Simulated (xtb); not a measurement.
**Frequency calculation, with input and output: C3H4O2**

The run: frequency calculation of C3H4O2. Method and program: GFN1-xTB, GBSA solvent methanol (xtb 6.7.1).

The geometry was optimised with GFN1-xTB/GBSA(methanol).

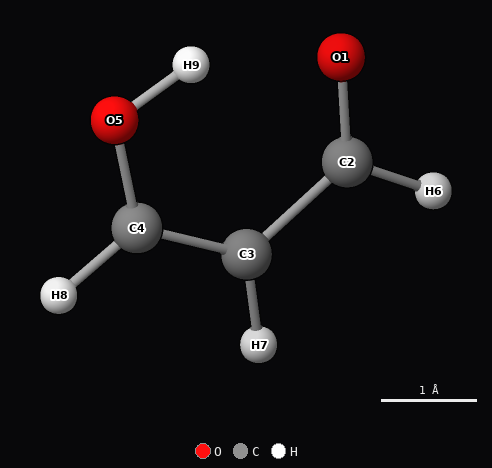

The structure (ball-and-stick view, seen at a tilt; atoms are numbered from 1 in the order of the input). Bond lengths as drawn: C–C 1.36 to 1.44 Å, C–H 1.08 to 1.10 Å, C–O 1.23 to 1.32 Å and H–O 1.00 Å.

### Input file (input.xyz)
```
9
start
O     -0.67755100     1.64021200     0.18168700
C      0.45714300     1.16801000     0.18388900
C      0.73923200    -0.23038800     0.00897200
C     -0.27425700    -1.11680800    -0.17017100
O     -1.54693200    -0.78208100    -0.19658100
H      1.33526700     1.82249000     0.32551400
H      1.76258200    -0.57267200     0.02051800
H     -0.09586900    -2.18165000    -0.30689900
H     -1.61101300     0.20658600    -0.06393000
```

Hardware: 1 thread of Intel Xeon @ 2.90GHz (Ice Lake), 64 GiB of memory available, shared host.

Launch command:
```bash
xtb input.xyz -c 0 --uhf 0 --wbo --gbsa methanol bar1M --gfn 1 --hess --parallel 1 > out.txt
```

### What the program printed
```
* xtb version 6.7.1
   ID    Z sym.   atoms
    1    8 O      1, 5
    2    6 C      2-4
    3    1 H      6-9

           -------------------------------------------------
          |                Calculation Setup                |
           -------------------------------------------------

          program call               : xtb input.xyz -c 0 --uhf 0 --wbo --gbsa methanol bar1M --gfn 1 --hess --parallel 1
          coordinate file            : input.xyz
          omp threads                :                     1

           -------------------------------------------------
          |                 G F N 1 - x T B                 |
           -------------------------------------------------

      * Hamiltonian:
        H0-scaling (s, p, d)           1.850000    2.250000    2.000000
        zeta-weighting                 0.000000
      * Dispersion:
        s8                             2.400000
        a1                             0.630000
        a2                             5.000000
        s9                             0.000000
      * Repulsion:
        kExp                           1.500000
        rExp                           1.000000
      * Coulomb:
        alpha                          2.000000
        third order                    atomic
        anisotropic                    false
      * Halogen bond correction:
        rad-scale                      1.300000
        damping                        0.440000

      * Solvation model:               GBSA
        Solvent                        methanol
        Parameter file                 internal GFN1-xTB/GBSA
        Dielectric constant                3.3600E+01
        Reference state                gsolv [1 bar gas/1 M solution]
        Free energy shift                  5.4095E-03 Eh       3.3945E+00 kcal/mol
        Temperature                        2.9815E+02 K
        Density                            7.9200E-01 kg/L
        Solvent mass                       3.2040E+01 g/mol
        Interaction kernel             Still
        Born radius scaling (c1)           1.6509E+00
        Born radii integrator          GBOBC
        Born offset                        7.8003E-02 a0       1.4740E-01 AA
        H-bond correction              true
        Ion screening                  false
        Surface tension                    1.0000E-05 Eh       1.5569E+01 dyn/cm
        Grid points                               230 per atom

          ...................................................
          :                      SETUP                      :
          :.................................................:
          :  # basis functions                  28          :
          :  # atomic orbitals                  28          :
          :  # shells                           18          :
          :  # electrons                        28          :
          :  # halogen bonds                     0          :
          :  max. iterations                   250          :
          :  Hamiltonian                  GFN1-xTB          :
          :  restarted?                      false          :
          :  GBSA solvation                   true          :
          :  PC potential                    false          :
          :  electronic temp.          300.0000000     K    :
          :  accuracy                    1.0000000          :
          :  -> integral cutoff          0.2500000E+02      :
          :  -> integral neglect         0.1000000E-07      :
          :  -> SCF convergence          0.1000000E-05 Eh   :
          :  -> wf. convergence          0.2000000E-04 e    :
          :  Broyden damping             0.4000000          :
          :  net charge                          0          :
          :  unpaired electrons                  0          :
          ...................................................

 iter      E             dE          RMSdq      gap      omega  full diag
   1    -17.9546313 -0.179546E+02  0.841E+00    4.02       0.0  T
   2    -18.0402886 -0.856573E-01  0.482E+00    3.42       1.0  T
   3    -18.0405390 -0.250379E-03  0.170E+00    3.55       1.0  T
   4    -18.0409000 -0.361020E-03  0.853E-02    3.45       1.0  T
   5    -18.0409381 -0.381189E-04  0.277E-02    3.48       1.2  T
   6    -18.0409420 -0.387747E-05  0.483E-03    3.47       6.9  T
   7    -18.0409421 -0.104804E-06  0.173E-03    3.47      19.2  T
   8    -18.0409421  0.642363E-08  0.148E-03    3.47      22.5  T
   9    -18.0409421 -0.163041E-07  0.227E-04    3.47     147.1  T
  10    -18.0409421 -0.360835E-09  0.466E-05    3.47     714.6  T
  11    -18.0409421 -0.126050E-10  0.141E-06    3.47   23706.0  T

   *** convergence criteria satisfied after 11 iterations ***

         #    Occupation            Energy/Eh            Energy/eV
      -------------------------------------------------------------
         1        2.0000           -0.8209719             -22.3398
       ...           ...                  ...                  ...
         8        2.0000           -0.5906480             -16.0724
         9        2.0000           -0.5803395             -15.7918
        10        2.0000           -0.5734257             -15.6037
        11        2.0000           -0.5408780             -14.7180
        12        2.0000           -0.5202849             -14.1577
        13        2.0000           -0.4466405             -12.1537
        14        2.0000           -0.4423162             -12.0360 (HOMO)
        15                         -0.3147297              -8.5642 (LUMO)
        16                         -0.2027521              -5.5172
        17                         -0.1159568              -3.1553
        18                         -0.1104792              -3.0063
        19                         -0.0818947              -2.2285
       ...                                ...                  ...
        28                          0.6514953              17.7281
      -------------------------------------------------------------
                  HL-Gap            0.1275865 Eh            3.4718 eV
             Fermi-level           -0.3785230 Eh          -10.3001 eV

 SCC (total)                   0 d,  0 h,  0 min,  0.006 sec
 SCC setup                      ...        0 min,  0.000 sec (  4.176%)
 Dispersion                     ...        0 min,  0.000 sec (  0.554%)
 classical contributions        ...        0 min,  0.000 sec (  0.230%)
 integral evaluation            ...        0 min,  0.001 sec ( 23.885%)
 iterations                     ...        0 min,  0.002 sec ( 27.220%)
 molecular gradient             ...        0 min,  0.002 sec ( 42.309%)
 printout                       ...        0 min,  0.000 sec (  1.478%)

         :::::::::::::::::::::::::::::::::::::::::::::::::::::
         ::                     SUMMARY                     ::
         :::::::::::::::::::::::::::::::::::::::::::::::::::::
         :: total energy             -17.867329803471 Eh    ::
         :: total w/o Gsasa/hb       -17.869606913577 Eh    ::
         :: gradient norm              0.000165186836 Eh/a0 ::
         :: HOMO-LUMO gap              3.471804061289 eV    ::
         ::.................................................::
         :: SCC energy               -18.040942140165 Eh    ::
         :: -> electrostatic           0.092539282929 Eh    ::
         :: -> Gsolv                  -0.006910719980 Eh    ::
         ::    -> Gelec               -0.009187830086 Eh    ::
         ::    -> Gsasa               -0.000645336369 Eh    ::
         ::    -> Ghb                 -0.002487026647 Eh    ::
         ::    -> Gshift               0.005409473122 Eh    ::
         :: repulsion energy           0.176134298679 Eh    ::
         :: dispersion energy         -0.002521961985 Eh    ::
         :: halogen bond corr.         0.000000000000 Eh    ::
         :: add. restraining           0.000000000000 Eh    ::
         :: total charge               0.000000000000 e     ::
         :::::::::::::::::::::::::::::::::::::::::::::::::::::

           -------------------------------------------------
          |                Numerical Hessian                |
           -------------------------------------------------
step length          :   0.00500
SCC accuracy         :   0.30000
Hessian scale factor :   1.00000
frozen atoms in %    :   0.00000    0
RMS gradient         :   0.00017
estimated CPU  time      0.00 min

writing file <hessian>.

 projected vibrational frequencies (cm⁻¹)
eigval :       -0.00    -0.00    -0.00     0.00     0.00     0.00
eigval :      209.54   224.82   356.14   479.04   704.74   770.33
eigval :      814.71   895.86   977.40  1019.68  1093.95  1138.66
eigval :     1275.48  1377.81  1417.14  1543.71  1691.85  2894.07
eigval :     3032.92  3078.94  3157.53
           -------------------------------------------------
          |                Property Printout                |
           -------------------------------------------------

    * Orbital Energies and Occupations

         #    Occupation            Energy/Eh            Energy/eV
      -------------------------------------------------------------
         1        2.0000           -0.8209719             -22.3398
         2        2.0000           -0.7871339             -21.4190
         3        2.0000           -0.6928521             -18.8535
         4        2.0000           -0.6782990             -18.4575
         5        2.0000           -0.6526772             -17.7603
         6        2.0000           -0.6155767             -16.7507
         7        2.0000           -0.5985608             -16.2877
         8        2.0000           -0.5906480             -16.0724
         9        2.0000           -0.5803395             -15.7918
        10        2.0000           -0.5734257             -15.6037
        11        2.0000           -0.5408780             -14.7180
        12        2.0000           -0.5202849             -14.1577
        13        2.0000           -0.4466405             -12.1537
        14        2.0000           -0.4423162             -12.0360 (HOMO)
        15                         -0.3147297              -8.5642 (LUMO)
        16                         -0.2027521              -5.5172
        17                         -0.1159568              -3.1553
        18                         -0.1104792              -3.0063
        19                         -0.0818947              -2.2285
        20                         -0.0762711              -2.0754
        21                          0.1656989               4.5089
        22                          0.2064335               5.6173
        23                          0.2591917               7.0530
        24                          0.2948449               8.0231
        25                          0.3163756               8.6090
       ...                                ...                  ...
        28                          0.6514953              17.7281
      -------------------------------------------------------------
                  HL-Gap            0.1275864 Eh            3.4718 eV
             Fermi-level           -0.3785230 Eh          -10.3001 eV

  Mulliken/CM5 charges         n(s)   n(p)   n(d)
     1O    -0.56376 -0.63903   1.738  4.826  0.000
     2C     0.37677  0.36040   1.035  2.588  0.000
     3C    -0.17872 -0.23231   1.056  3.123  0.000
     4C     0.30633  0.27651   1.025  2.669  0.000
     5O    -0.50426 -0.69941   1.704  4.800  0.000
     6H     0.02935  0.09106   0.971  0.000  0.000
     7H     0.06874  0.12579   0.931  0.000  0.000
     8H     0.05834  0.12225   0.942  0.000  0.000
     9H     0.40720  0.59473   0.593  0.000  0.000

Wiberg/Mayer (AO) data.
largest (>0.10) Wiberg bond orders for each atom

 ---------------------------------------------------------------------------
     #   Z sym  total        # sym  WBO       # sym  WBO       # sym  WBO
 ---------------------------------------------------------------------------
     1   8 O    1.968 --     2 C    1.650
Molecule has the following symmetry elements: (sigma)
It seems to be the Cs point group
     2   6 C    3.869 --     1 O    1.650     3 C    1.187     6 H    0.949
     3   6 C    3.966 --     4 C    1.619     2 C    1.187     7 H    0.971
                             5 O    0.103
     4   6 C    3.888 --     3 C    1.619     5 O    1.187     8 H    0.964
     5   8 O    2.136 --     4 C    1.187     9 H    0.754     3 C    0.103
     6   1 H    1.010 --     2 C    0.949
     7   1 H    0.995 --     3 C    0.971
     8   1 H    1.005 --     4 C    0.964
     9   1 H    0.855 --     5 O    0.754
 ---------------------------------------------------------------------------

Topologies differ in total number of bonds
Writing topology from bond orders to xtbtopo.mol

 dipole moment from electron density (au)
     X       Y       Z
   1.4027  -0.7234  -0.0153  total (Debye):    4.012

           -------------------------------------------------
          |               Frequency Printout                |
           -------------------------------------------------
 projected vibrational frequencies (cm⁻¹)
eigval :       -0.00    -0.00    -0.00     0.00     0.00     0.00
eigval :      209.54   224.82   356.14   479.04   704.74   770.33
eigval :      814.71   895.86   977.40  1019.68  1093.95  1138.66
eigval :     1275.48  1377.81  1417.14  1543.71  1691.85  2894.07
eigval :     3032.92  3078.94  3157.53
 reduced masses (amu)
   1: 14.45   2: 12.91   3: 13.41   4: 12.34   5: 12.15   6: 12.06   7: 13.81   8: 10.16
   9:  7.82  10: 12.71  11:  2.39  12:  3.77  13:  9.87  14:  4.90  15:  4.80  16:  9.49
  17:  4.15  18:  5.44  19:  6.35  20:  5.08  21:  7.03  22: 11.11  23: 12.57  24:  1.75
  25:  1.91  26:  1.86  27:  1.89
 IR intensities (km·mol⁻¹)
   1:  8.26   2:  0.19   3:  3.63   4:  2.24   5:  2.70   6:  0.81   7: 21.29   8: 21.49
   9:  9.25  10: 35.87  11:368.58  12:  3.43  13: 65.17  14:  2.92  15: 22.60  16: 90.81
  17: 36.42  18:307.24  19: 93.97  20: 80.65  21: 33.19  22:807.21  23:425.01  24:114.29
  25:213.35  26:  1.56  27:  0.66
 Raman intensities (Ä⁴*amu⁻¹)
   1:  0.00   2:  0.00   3:  0.00   4:  0.00   5:  0.00   6:  0.00   7:  0.00   8:  0.00
   9:  0.00  10:  0.00  11:  0.00  12:  0.00  13:  0.00  14:  0.00  15:  0.00  16:  0.00
  17:  0.00  18:  0.00  19:  0.00  20:  0.00  21:  0.00  22:  0.00  23:  0.00  24:  0.00
  25:  0.00  26:  0.00  27:  0.00
 output can be read by thermo (or use thermo option).
 writing <g98.out> molden fake output.
 recommended (thermochemical) frequency scaling factor: 1.0
           -------------------------------------------------
          |             Thermodynamic Functions             |
           -------------------------------------------------

cs  symmetry found (for desy threshold:  0.10E+00) used in thermo

          ...................................................
          :                      SETUP                      :
          :.................................................:
          :  # frequencies                          21      :
          :  # imaginary freq.                       0      :
          :  linear?                             false      :
          :  only rotor calc.                    false      :
          :  symmetry                               cs      :
          :  rotational number                       1      :
          :  scaling factor                  1.0000000      :
          :  rotor cutoff                   50.0000000 cm⁻¹ :
          :  imag. cutoff                  -20.0000000 cm⁻¹ :
          :.................................................:

    mode    ω/cm⁻¹     T·S(HO)/kcal·mol⁻¹    T·S(FR)/kcal·mol⁻¹   T·S(vib)
   ------------------------------------------------------------------------
       1    209.54    -0.61051 ( 99.68%)    -0.63183 (  0.32%)    -0.61058
       2    224.82    -0.57241 ( 99.76%)    -0.61099 (  0.24%)    -0.57251
   ------------------------------------------------------------------------

   temp. (K)  partition function   enthalpy   heat capacity  entropy
                                   cal/mol     cal/K/mol   cal/K/mol   J/K/mol
 298.15  VIB   3.63                 1346.477     10.907      7.079
         ROT  0.661E+05              888.752      2.981     25.039
         INT  0.240E+06             2235.229     13.888     32.117
         TR   0.592E+27             1481.254      4.968     38.724
         TOT                        3716.4831    18.8563    70.8413   296.4000

       T/K    H(0)-H(T)+PV         H(T)/Eh          T*S/Eh         G(T)/Eh
   ------------------------------------------------------------------------
    298.15    0.592259E-02    0.700629E-01    0.336590E-01    0.364039E-01
   ------------------------------------------------------------------------

         :::::::::::::::::::::::::::::::::::::::::::::::::::::
         ::                  THERMODYNAMIC                  ::
         :::::::::::::::::::::::::::::::::::::::::::::::::::::
         :: total free energy         -17.830925897238 Eh   ::
         ::.................................................::
         :: total energy              -17.867329803709 Eh   ::
         :: zero point energy           0.064140304831 Eh   ::
         :: G(RRHO) w/o ZPVE           -0.027736398361 Eh   ::
         :: G(RRHO) contrib.            0.036403906470 Eh   ::
         :::::::::::::::::::::::::::::::::::::::::::::::::::::

           -------------------------------------------------
          | TOTAL ENERGY              -17.867329803709 Eh   |
          | TOTAL ENTHALPY            -17.797266905993 Eh   |
          | TOTAL FREE ENERGY         -17.830925897238 Eh   |
          | GRADIENT NORM               0.000165171015 Eh/α |
          | HOMO-LUMO GAP               3.471803705823 eV   |
           -------------------------------------------------

------------------------------------------------------------------------
------------------------------------------------------------------------
 total:
 *  cpu-time:     0 d,  0 h,  0 min,  0.265 sec
 * ratio c/w:     1.000 speedup
 SCF:
 *  cpu-time:     0 d,  0 h,  0 min,  0.006 sec
 * ratio c/w:     1.000 speedup
 analytical hessian:
 *  cpu-time:     0 d,  0 h,  0 min,  0.254 sec
 * ratio c/w:     1.000 speedup
```

### Standard error
```
normal termination of xtb
```

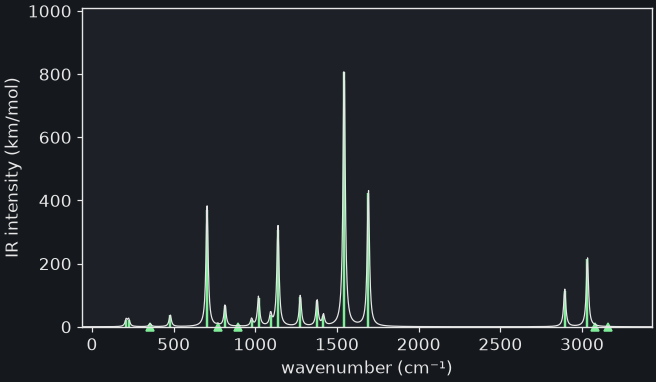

Harmonic infrared spectrum, unscaled: sticks (degenerate modes added up, dark ones marked on the axis) with a Lorentzian envelope of 16 cm⁻¹ full width, scaled to the tallest stick. 21 modes from 210 to 3158 cm⁻¹, none imaginary. The strongest line is at 1544 cm⁻¹ (807 km/mol).

### Results in brief

| quantity | value |
| --- | --- |
| outcome | converged |
| electrons treated | 28 |
| total energy | −17.867330 hartree |
| dispersion energy | −0.002522 hartree |
| solvation energy | −0.006911 hartree |
| basis functions | 28 |
| HOMO | −12.04 eV |
| LUMO | −8.56 eV |
| zero-point energy | 0.064140 hartree |
| dipole moment | 4.01 D |
| wavenumbers, lowest and highest | 210 and 3158 cm⁻¹ |
| peak memory | 0.071 GiB |
